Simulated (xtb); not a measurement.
# Energy and gradient calculation of C₃H₆FSi (charge −1)

- system: C₃H₆FSi, charge −1, multiplicity 3
- method: GFN0-xTB (xtb 6.7.1)

The geometry is that of the parent species in another charge or spin state. The geometry comes from this level: GFN2-xTB.

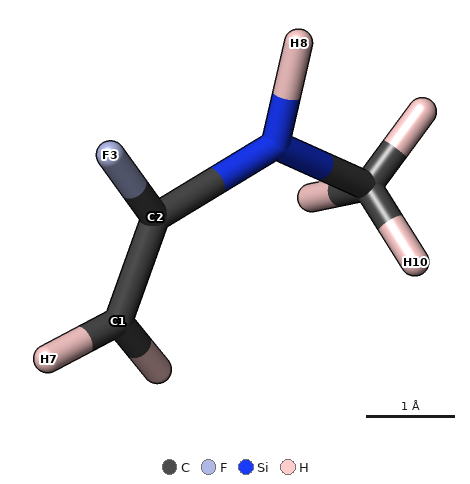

Figure 1. The structure as given in the input (stick view, seen at a tilt; atoms are numbered from 1 in the order of the input).

Input file (mol.coord)
```
$coord
      0.272026075640      3.737160178582      0.731456291059  c
      0.367306066844      2.365445779239     -1.307123560404  c
      0.699860070255      3.341186966428     -3.566328936916  f
      0.050909221797     -1.091921549331     -1.291155374651  si
     -0.465212777360     -3.426111258469      1.194439191592  c
     -0.001303911026      2.869076688713      2.536900630526  h
      0.471014236563      5.752704268586      0.584775749265  h
      0.237141731379     -2.059688092275     -3.512490639626  h
     -0.487776107288     -5.146536819590      0.152179644816  h
      1.102995344422     -3.318831506374      2.445910317626  h
     -2.246959951225     -3.022503552771      2.031417789450  h
$end
```

Run on 1 thread of AMD EPYC (Zen 5), 192 GiB of memory available, shared host.

Command:
```bash
xtb mol.coord --grad --chrg -1 -u 2 --gfn 0 --json | tee xtb.out
```

What the program printed
```
* xtb version 6.7.1
   ID    Z sym.   atoms
    1    6 c      1, 2, 5
    2    9 f      3
    3   14 si     4
    4    1 h      6-11

           -------------------------------------------------
          |                Calculation Setup                |
           -------------------------------------------------

          program call               : xtb mol.coord --grad --chrg -1 -u 2 --gfn 0 --json
          coordinate file            : mol.coord
          omp threads                :                     1

           -------------------------------------------------
          |                 G F N 0 - x T B                 |
           -------------------------------------------------

      * Hamiltonian:
        H0-scaling (s, p, d)           2.000000    2.486800    2.270000
        zeta-weighting                 1.000000
      * Dispersion:
        s8                             2.850000
        a1                             0.800000
        a2                             4.600000
        s9                             0.000000
      * Repulsion:
        kExp                           1.500000
        rExp                           1.000000
      * Coulomb:
        alpha                          0.000000
        third order                    atomic
        anisotropic                    false
      * Polar bond correction:
        rad-shift                      0.053700
        strength                      -0.012900
        en-exp                         3.484700
        en-scale                       0.509700

          ...................................................
          :                      SETUP                      :
          :.................................................:
          :  # basis functions                  38          :
          :  # atomic orbitals                  37          :
          :  # shells                           23          :
          :  # electrons                        30          :
          :  electronic temp.          300.0000000     K    :
          :  accuracy                    1.0000000          :
          :  -> integral cutoff          0.2500000E+02      :
          :  -> integral neglect         0.1000000E-07      :
          ...................................................
  Checking positiv definite overlap ...  done.

         #    Occupation            Energy/Eh            Energy/eV
      -------------------------------------------------------------
         1        2.0000           -0.8187527             -22.2794
       ...           ...                  ...                  ...
        10        2.0000           -0.4789559             -13.0331
        11        2.0000           -0.4616675             -12.5626
        12        2.0000           -0.4461144             -12.1394
        13        2.0000           -0.4185785             -11.3901
        14        2.0000           -0.4166372             -11.3373
        15        1.0000           -0.3105382              -8.4502
        16        1.0000           -0.2370228              -6.4497 (HOMO)
        17        0.0000           -0.2174273              -5.9165 (LUMO)
        18                         -0.1766181              -4.8060
        19                         -0.1578879              -4.2963
        20                         -0.1312162              -3.5706
        21                         -0.1252840              -3.4092
       ...                                ...                  ...
        37                          1.4125528              38.4375
      -------------------------------------------------------------
                  HL-Gap            0.0195955 Eh            0.5332 eV
             Fermi-level            0.0000000 Eh            0.0000 eV

 EHT (total)                   0 d,  0 h,  0 min,  0.002 sec
 EHT setup                      ...        0 min,  0.000 sec (  2.984%)
 Coordination number            ...        0 min,  0.000 sec (  1.655%)
 EEQ model density              ...        0 min,  0.000 sec (  1.527%)
 D4 Dispersion                  ...        0 min,  0.000 sec (  5.564%)
 Integral evaluation            ...        0 min,  0.000 sec ( 27.441%)
 Cholesky factorization         ...        0 min,  0.000 sec (  1.744%)
 Zeroth order Hamiltonian       ...        0 min,  0.000 sec ( 14.817%)
 Gradient calculation           ...        0 min,  0.001 sec ( 39.462%)

         :::::::::::::::::::::::::::::::::::::::::::::::::::::
         ::                     SUMMARY                     ::
         :::::::::::::::::::::::::::::::::::::::::::::::::::::
         :: total energy             -16.562968653894 Eh    ::
         :: gradient norm              0.251668527618 Eh/a0 ::
         :: HOMO-LUMO gap              0.533221570281 eV    ::
         ::.................................................::
         :: H0 energy                -15.603641105223 Eh    ::
         :: repulsion energy           0.263102667414 Eh    ::
         :: electrostat energy        -1.206486975699 Eh    ::
         :: -> Gsolv                   0.000000000000 Eh    ::
         ::    -> Gsasa                0.000000000000 Eh    ::
         ::    -> Gshift               0.000000000000 Eh    ::
         :: dispersion energy         -0.003283459057 Eh    ::
         :: short-range corr.         -0.012659781330 Eh    ::
         :: add. restraining           0.000000000000 Eh    ::
         :: total charge              -1.000000000000 e     ::
         :::::::::::::::::::::::::::::::::::::::::::::::::::::

           -------------------------------------------------
          |                Property Printout                |
           -------------------------------------------------

    * Orbital Energies and Occupations

         #    Occupation            Energy/Eh            Energy/eV
      -------------------------------------------------------------
         1        2.0000           -0.8187527             -22.2794
       ...           ...                  ...                  ...
         4        2.0000           -0.5854968             -15.9322
         5        2.0000           -0.5540662             -15.0769
         6        2.0000           -0.5372598             -14.6196
         7        2.0000           -0.5335067             -14.5175
         8        2.0000           -0.5292347             -14.4012
         9        2.0000           -0.4832684             -13.1504
        10        2.0000           -0.4789559             -13.0331
        11        2.0000           -0.4616675             -12.5626
        12        2.0000           -0.4461144             -12.1394
        13        2.0000           -0.4185785             -11.3901
        14        2.0000           -0.4166372             -11.3373
        15        1.0000           -0.3105382              -8.4502
        16        1.0000           -0.2370228              -6.4497 (HOMO)
        17        0.0000           -0.2174273              -5.9165 (LUMO)
        18                         -0.1766181              -4.8060
        19                         -0.1578879              -4.2963
        20                         -0.1312162              -3.5706
        21                         -0.1252840              -3.4092
        22                         -0.1220680              -3.3216
        23                         -0.0888036              -2.4165
        24                         -0.0753420              -2.0502
        25                         -0.0447320              -1.2172
        26                         -0.0279025              -0.7593
        27                          0.0630747               1.7163
       ...                                ...                  ...
        37                          1.4125528              38.4375
      -------------------------------------------------------------
                  HL-Gap            0.0195955 Eh            0.5332 eV
             Fermi-level            0.0000000 Eh            0.0000 eV

     #   Z          covCN         q      C6AA      α(0)
     1   6 c        2.876    -0.438    43.397    10.765
     2   6 c        2.647    -0.131    33.091     9.381
     3   9 f        0.806    -0.289    12.245     4.031
     4  14 si       2.759     0.521   197.880    30.153
     5   6 c        3.664    -0.812    48.717    10.123
     6   1 h        0.927     0.050     2.320     2.382
     7   1 h        0.926     0.061     2.186     2.312
     8   1 h        0.936    -0.257    16.279     6.308
     9   1 h        0.929     0.092     1.859     2.132
    10   1 h        0.928     0.101     1.772     2.082
    11   1 h        0.928     0.101     1.773     2.082

 Mol. C6AA /au·bohr⁶  :       2240.943169
 Mol. C8AA /au·bohr⁸  :      74017.199235
 Mol. α(0) /au        :         81.750682

Wiberg/Mayer (AO) data.
largest (>0.10) Wiberg bond orders for each atom

 ---------------------------------------------------------------------------
     #   Z sym  total        # sym  WBO       # sym  WBO       # sym  WBO
 ---------------------------------------------------------------------------
     1   6 c    3.518 --     2 c    1.444     6 h    0.972     7 h    0.970
     2   6 c    3.544 --     1 c    1.444     4 si   1.120     3 f    0.935
     3   9 f    1.071 --     2 c    0.935
     4  14 si   3.388 --     2 c    1.120     5 c    1.054     8 h    0.927
     5   6 c    3.945 --     4 si   1.054    11 h    0.950    10 h    0.950
                             9 h    0.945
     6   1 h    0.987 --     1 c    0.972
     7   1 h    0.989 --     1 c    0.970
     8   1 h    0.964 --     4 si   0.927
     9   1 h    0.977 --     5 c    0.945
    10   1 h    0.994 --     5 c    0.950
    11   1 h    0.993 --     5 c    0.950
 ---------------------------------------------------------------------------

Topologies differ in total number of bonds
Writing topology from bond orders to xtbtopo.mol

 dipole moment from electron density (au)
     X       Y       Z
  -0.4354  -2.8819   1.3578  total (Debye):    8.173

           -------------------------------------------------
          | TOTAL ENERGY              -16.562968653894 Eh   |
          | GRADIENT NORM               0.251668527618 Eh/α |
          | HOMO-LUMO GAP               0.533221570281 eV   |
           -------------------------------------------------

------------------------------------------------------------------------
------------------------------------------------------------------------
 total:
 *  cpu-time:     0 d,  0 h,  0 min,  0.009 sec
 * ratio c/w:     1.000 speedup
 SCF:
 *  cpu-time:     0 d,  0 h,  0 min,  0.002 sec
 * ratio c/w:     0.999 speedup
```

Summary

| quantity | value |
| --- | --- |
| outcome | converged |
| electrons treated | 30 |
| total energy | −16.562969 hartree |
| dispersion energy | −0.003283 hartree |
| basis functions | 38 |
| largest force | 8.378 eV/Å |
| peak memory | 0.07 GiB |
